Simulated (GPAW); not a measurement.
# C$_{3}$H$_{3}$: property calculation

C$_{3}$H$_{3}$, multiplicity 2, computed with RPBE/real-space grid, UKS, scalar-relativistic datasets (GPAW 26.7.0).

The geometry comes from this level: GFN2-xTB.

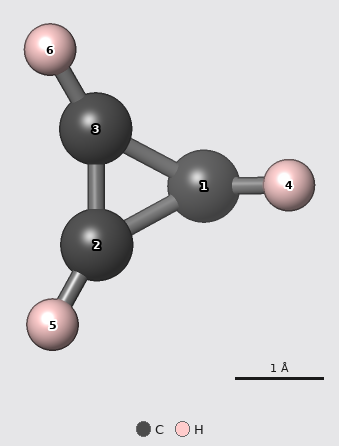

Fig. 1: The input geometry (ball-and-stick view, seen on its broad side; atoms are numbered from 1 in the order of the input). Bond lengths as drawn: C–C 1.32 to 1.47 Å and C–H 1.06 to 1.08 Å.

## Input (c3h3_sp.py)
```python
import numpy as np
from ase.io import read
from ase.units import Debye
from gpaw import GPAW

system = read("c3h3.xyz")
system.center(vacuum=4.5)
system.set_initial_magnetic_moments([0.333333, 0.333333, 0.333333, 0.0, 0.0, 0.0])

calc = GPAW(mode="fd",
            h=0.18,
            xc="RPBE",
            occupations={"name": "fermi-dirac", "width": 0.01, "fixmagmom": True},
            maxiter=100,
            symmetry="off",
            txt="-")
system.calc = calc

energy = system.get_potential_energy()
print(f"Energy: {energy:.5f} eV")
forces = system.get_forces()
print("Forces (eV/Ang)")
for symbol, f in zip(system.symbols, forces):
    print(f'{symbol:2} {f[0]:9.4f} {f[1]:9.4f} {f[2]:9.4f}')
dipole = system.get_dipole_moment() / Debye
print(f"Dipole = {np.linalg.norm(dipole):.3f} D")
print("Moments:", system.get_magnetic_moments().round(3))
```

## File c3h3.xyz
```
6

C     -0.676090    -0.526070    -0.395270
C      0.579870     0.227280    -0.456390
C      0.160520    -0.133930     0.743790
H     -1.668900    -0.184210    -0.639310
H      1.299980     0.737030    -1.049980
H      0.304610    -0.120110     1.797160
```

Launched with:
```bash
python3 -u c3h3_sp.py | tee c3h3_sp.out
```

## The program's output
```
__  _  _
 | _ |_)|_||  |
 |__||  | ||/\| - 26.7.0

units:  Angstrom and eV
cores:  1
OpenMP: False

Versions:
  Python: 3.12.14
  ASE:    3.29.0
  Numpy:  2.5.5
  Scipy:  1.18.1
  Libxc:  7.0.0

        _gpaw.cpython-312-aarch64-linux-gnu.so

Input parameters:
  mode=FD(),
  h=0.18,
  maxiter=100,
  occupations=Occupations(name='fermi-dirac', width=0.01, fixmagmom=True),
  symmetry=Symmetry(point_group=False, time_reversal=False),
  xc=XC(name='RPBE')

Diagonalizing LCAO Hamiltonian
Converting LCAO to fd mode
       .----------------------------.
      /|                            |
     / |                            |
    /  |                            |
   /   |                            |
  /    |                            |
 *     |                            |
 |     |                            |
 |     |                            |
 |     |            H               |
 |     |           C                |
 |     |            C               |
 |     |       H C    H             |
 |     |                            |
 |     |                            |
 |     .----------------------------.
 |    /                            /
 |   /                            /
 |  /                            /
 | /                            /
 |/                            /
 *----------------------------*

Atoms  # Å, Bohr magnetons
|   | symbol |        x |        y |        z |    initial magnetic moments |
|---|--------|----------|----------|----------|-----------------------------|
| 0 |      C | 5.492810 | 4.500000 | 5.154710 | ( 0.0000,  0.0000,  0.3333) |
| 1 |      C | 6.748770 | 5.253350 | 5.093590 | ( 0.0000,  0.0000,  0.3333) |
| 2 |      C | 6.329420 | 4.892140 | 6.293770 | ( 0.0000,  0.0000,  0.3333) |
| 3 |      H | 4.500000 | 4.841860 | 4.910670 | ( 0.0000,  0.0000,  0.0000) |
| 4 |      H | 7.468880 | 5.763100 | 4.500000 | ( 0.0000,  0.0000,  0.0000) |
| 5 |      H | 6.473510 | 4.905960 | 7.347140 | ( 0.0000,  0.0000,  0.0000) |

Unit cell  # Å
| periodic |         x |         y |         z |   lengths |    angles |
|----------|-----------|-----------|-----------|-----------|-----------|
|       no | 11.968880 |  0.000000 |  0.000000 | 11.968880 | 90.000000 |
|       no |  0.000000 | 10.263100 |  0.000000 | 10.263100 | 90.000000 |
|       no |  0.000000 |  0.000000 | 11.847140 | 11.847140 | 90.000000 |

Number of symmetries: 1
Symmetry operations  # r_c * U_cc + t_c -> r_c
|   | kind |            matrix            |
|---|------|------------------------------|
| 0 |  E   |  1, 0, 0,  0, 1, 0,  0, 0, 1 |

BZ-sampling:
  Number of BZ points: 1
  Number of IBZ points: 1

  Monkhorst-Pack size: [1, 1, 1]
  Monkhorst-Pack shift: [0, 0, 0]

K-points  # in reciprocal-cell coordinates
|   |                                coordinates |     weight |
|---|--------------------------------------------|------------|
| 0 | (  0.00000000,   0.00000000,   0.00000000) | 1.00000000 |

Uniform wave function grid shape: (np.int64(67), np.int64(55), np.int64(63))
Spin-components: 2 (collinear spins)
Bands:           14
Projectors:      24
Spin-degeneracy: 1
Datatype:        float64

  Storage: CPU
  Wave functions: 52_002_720 bytes (52_002_720 per core)

Parallelization:
  kpt:    1
  domain: 1
  band:   1

Density:
  Valence electrons: 15.0
  Components: 2
  Grid points: [68 56 64]
  Charge: 0.0  # |e|

Potential:
  Grid points: [68 56 64]

species:
  C:
    name:    Carbon
    Z:       6.0
    valence: 4
    core:    2
    charge:  0.0  # [|e|]
    file:    C.RPBE.gz
    compensation charges:
      type: gauss
      rc: 0.20  # [Å]
      lmax: 2
    cutoffs:
      filter: 1.14  # [Å]
      core: 1.14  # [Å]
    projectors
    | kind |    occ | energy [eV] | rcut [Å] |
    |------|--------|-------------|----------|
    |   2s |  2.000 |     -13.815 |    0.635 |
    |   2p |  2.000 |      -5.254 |    0.635 |
    |    s |        |      13.396 |    0.635 |
    |    p |        |      21.957 |    0.635 |
    |    d |        |       0.000 |    0.635 |

    Using partial waves for C as LCAO basis

  H:
    name:    Hydrogen
    Z:       1.0
    valence: 1
    core:    0
    charge:  0.0  # [|e|]
    file:    H.RPBE.gz
    compensation charges:
      type: gauss
      rc: 0.15  # [Å]
      lmax: 2
    cutoffs:
      filter: 0.85  # [Å]
      core: 0.53  # [Å]
    projectors
    | kind |    occ | energy [eV] | rcut [Å] |
    |------|--------|-------------|----------|
    |   1s |  1.000 |      -6.572 |    0.476 |
    |    s |        |      20.639 |    0.476 |
    |    p |        |       0.000 |    0.476 |

    Using partial waves for H as LCAO basis

Reference energy: -3126.059755  # eV

eigensolver:
  PPCG
  Converge bands: occupied
  niter=2

density mixing:
  MSR1-Mixer
  Pratt-step length: 0.05
  Maximum mixing coefficient: 0.75
  Old densities: 10
  SVD Regularization: 0.005
  Good broyden scale: 1.0
  Trust region scale: 1.0
  Backstep threshold: 4.0
  History deletion threshold: 6.0
  Fourier metric: weight=20.0, sigma=0.015

occupation numbers:
  Fixed magnetic moment: 1.000
  Fermi-Dirac:
    width: 0.0100  # eV

FastPoissonSolver using
    Stencil: 6*3+1=19 point O(h^6) finite-difference Laplacian
    FFT axes: []
    FST axes: [np.int64(1), np.int64(2), np.int64(0)]

xc functional:
  name: RPBE with 2 nearest neighbor stencil
interpolation: tri-quintic # 5. degree polynomial

Initialization done in: 1.802 s

convergence criteria:
- Maximum [total energy] change in last 3 cyles: 0.0005 eV / valence electron
- Maximum integral of absolute [dens]ity change: 0.0001 electrons / valence electron
- Maximum integral of absolute [eigenst]ate change: 4e-08 eV^2 / valence electron
maximum number of iterations: 100

SCF iterations
|iter     |     time |      energy | eigst |  dens |  magmom |
|---------|----------|-------------|-------|-------|---------|
|iter:   1| 00:00:03 |  -35.289732 | +1.33 |       |  +0.9977|
|iter:   2| 00:00:05 |  -34.871596 | +0.07 | -0.52 |  +0.9978|
|iter:   3| 00:00:07 |  -32.492007 | +0.65 | -0.55 |  +0.9995|
|iter:   4| 00:00:09 |  -32.340941 | +0.28 | -1.09 |  +0.9996|
|iter:   5| 00:00:11 |  -32.350382 | -0.74 | -1.38 |  +0.9999|
|iter:   6| 00:00:13 |  -32.353372 | -1.57 | -1.82 |  +1.0000|
|iter:   7| 00:00:15 |  -32.354443c| -2.34 | -2.17 |  +1.0000|
|iter:   8| 00:00:17 |  -32.354813c| -2.70 | -2.40 |  +1.0000|
|iter:   9| 00:00:19 |  -32.354819c| -3.17 | -2.80 |  +1.0000|
|iter:  10| 00:00:21 |  -32.354838c| -3.87 | -3.10 |  +1.0000|
|iter:  11| 00:00:23 |  -32.354840c| -4.65 | -3.67 |  +1.0000|
|iter:  12| 00:00:25 |  -32.354840c| -5.11 | -3.99 |  +1.0000|
|iter:  13| 00:00:27 |  -32.354840c| -5.81 | -4.42c|  +1.0000|
|iter:  14| 00:00:29 |  -32.354840c| -6.33 | -4.75c|  +1.0000|
|iter:  15| 00:00:31 |  -32.354840c| -6.95 | -5.21c|  +1.0000|
|iter:  16| 00:00:33 |  -32.354840c| -7.62c| -5.57c|  +1.0000|

Converged in 16 steps
SCF loop duration: 30.643 s (1.915 s/step)
Energy contributions relative to reference atoms: (reference = -3126.059755)

Energy contributions:
  Kinetic:          33.527450
  Coulomb:         -35.012343
  Zero:              0.260599
  External:          0.000000
  Xc:              -31.130547
  Entropy:          -0.000000
  Spinorbit:         0.000000
  ----------------------------
  Free energy:     -32.354840
  Extrapolated:    -32.354840

dipole moment: (0.155478, 0.251010, 0.129333)  # |e|*Ang

Total magnetic moment: (0.000000, 0.000000, 0.999999)

Local magnetic moments
|        x |        y |         z |
|----------|----------|-----------|
| 0.000000 | 0.000000 |  0.247270 |  # C    0
| 0.000000 | 0.000000 |  0.033485 |  # C    1
| 0.000000 | 0.000000 |  0.034158 |  # C    2
| 0.000000 | 0.000000 |  0.021275 |  # H    3
| 0.000000 | 0.000000 | -0.001719 |  # H    4
| 0.000000 | 0.000000 | -0.001745 |  # H    5

Fermi levels: -3.561, -1.980
Eigenvalues  # (at kpt = [0.000, 0.000, 0.000])
| band index |      eig [eV] | occ [0-1] |      eig [eV] | occ [0-1] |
|------------|---------------|-----------|---------------|-----------|
|          0 |       -22.287 |     1.000 |       -22.074 |     1.000 |
|          1 |       -14.550 |     1.000 |       -14.359 |     1.000 |
|          2 |       -14.452 |     1.000 |       -14.186 |     1.000 |
|          3 |       -12.639 |     1.000 |       -12.389 |     1.000 |
|          4 |        -9.642 |     1.000 |        -9.076 |     1.000 |
|          5 |        -8.234 |     1.000 |        -7.916 |     1.000 |
|          6 |        -7.668 |     1.000 |        -7.469 |     1.000 |
|          7 |        -3.706 |     1.000 |        -1.835 |     0.000 |
|          8 |        -1.662 |     0.000 |        -1.395 |     0.000 |
|          9 |        -0.144 |     0.000 |        -0.006 |     0.000 |
|         10 |         0.166 |     0.000 |         0.288 |     0.000 |
|         11 |         0.210 |     0.000 |         0.367 |     0.000 |
|         12 |         0.953 |     0.000 |         1.252 |     0.000 |
|         13 |         2.327 |     0.000 |         2.484 |     0.000 |

Gap: 1.871 eV
Transition (v -> c):
  (s=0, k=0, n=7, [0.00, 0.00, 0.00]) -> (s=1, k=0, n=7, [0.00, 0.00, 0.00])
No difference between direct/indirect transitions
vacuum-level: 0.000  # V
Energy: -32.35484 eV

Forces  # eV/Ang
|        x |        y |        z |
|----------|----------|----------|
|  0.51366 | -0.16441 |  0.13183 |  # C    0
| -0.46175 | -0.32326 |  0.39587 |  # C    1
| -0.09034 | -0.01508 | -0.69529 |  # C    2
| -0.67189 |  0.13481 | -0.19024 |  # H    3
|  0.57430 |  0.36599 | -0.44424 |  # H    4
|  0.13430 | -0.00832 |  0.81123 |  # H    5

Force computation time: 0.053  # s
Forces (eV/Ang)
C     0.5137   -0.1644    0.1318
C    -0.4618   -0.3233    0.3959
C    -0.0903   -0.0151   -0.6953
H    -0.6719    0.1348   -0.1902
H     0.5743    0.3660   -0.4442
H     0.1343   -0.0083    0.8112
Dipole = 1.548 D
Moments: [ 0.247  0.033  0.034  0.021 -0.002 -0.002]
```

## Summary

| quantity | value |
| --- | --- |
| outcome | converged |
| energy relative to the program's reference atoms | −32.3548 eV |
| largest force | 0.822 eV/Å |
| dipole moment | 1.55 D |
| hardware | 1 thread of Arm Neoverse V2, 24 GiB of memory available, shared host |
| wall time | 33 s |
| peak memory | 0.81 GiB |
